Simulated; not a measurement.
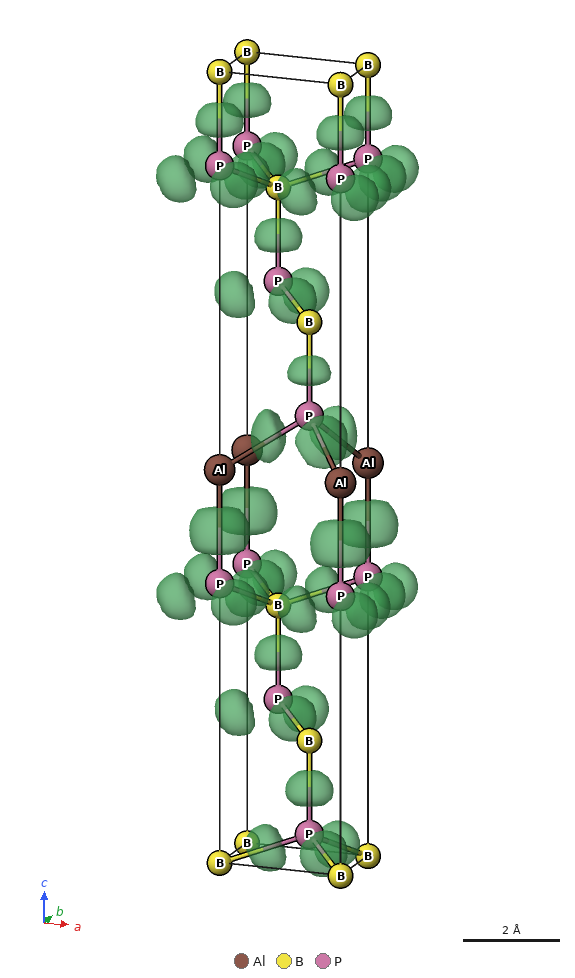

AlB5P6. Isosurface of the electron localisation function at 0.85 (green), seen slightly off an axis. Only the valence region is drawn (cores and ρ < 0.01 e/Å³ removed). Sticks mark near contacts.

Space group P3m1; a structure generated by program, which may or may not match a known phase.

All numbers below come from DFT PBE, scalar-relativistic, plane waves, PAW.

Question: Describe the localisation domains.

Answer: At this value the surface marks out four regions between bonded Al–P atoms and 20 regions between bonded B–P atoms, counted in one cell of 12 atoms. Any copies at cell faces, edges or corners count once.

Values along some short contacts:
B–P (1.97 Å): the ELF peaks at about 0.95 between the atoms. Al–P (2.24 Å): the ELF peaks at about 0.95 between the atoms.

Timing: the PBE cell relaxation behind this (12 atoms in its input) took 3.5 min of wall time on one thread of Arm Neoverse V2, with a peak memory of 0.58 GiB. The host was shared, and the program was a development build.
